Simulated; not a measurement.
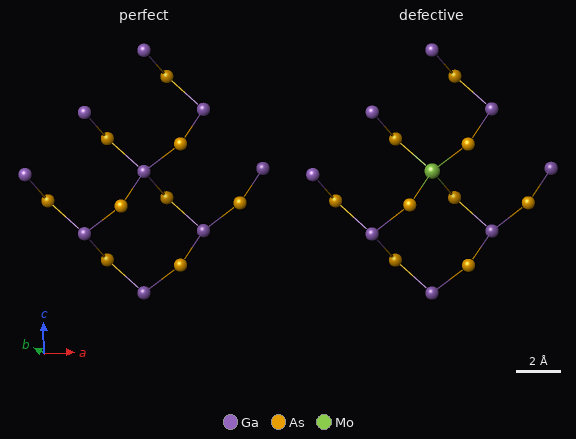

Left: perfect GaAs. Right: the same region with one point defect, after relaxing the atoms in a supercell of 128 sites. The picture is a ball-and-stick view of the atoms within 6.0 Å of one point, in a slice 4.2 Å thick across the line of sight, seen slightly off an axis.

Computed with DFT, PBEsol, PAW, plane waves. (plane-wave cutoff 420 eV; k-point mesh 1 × 1 × 1; mesh shifted by (0.25, 0.25, 0.25); no spin polarisation) Fermi-Dirac smearing of 0.01 eV. A uniform background neutralises the charged cell. The axes drawn are those of the host's conventional cell.

Which defect is it?

A gallium atom is replaced by molybdenum.

The charge state of the cell is +1.

What does the relaxation do around it?

In the host the Ga atom has 4 As at 2.45 Å; the Mo atom ends with 4 As at 2.41 to 2.42 Å. Of the host's atoms, an arsenic atom moves furthest from its site, by 0.07 Å.

Limits of the set-up: the cell is charged, on a uniform background, and energies carry no finite-size correction.

The PBEsol relaxation behind this (128 atoms in its input) needed 27 s (wall time) on one NVIDIA GB300 GPU, with 8 threads of Arm Neoverse V2. The machine was shared, so the time is rough. The program was a development build.
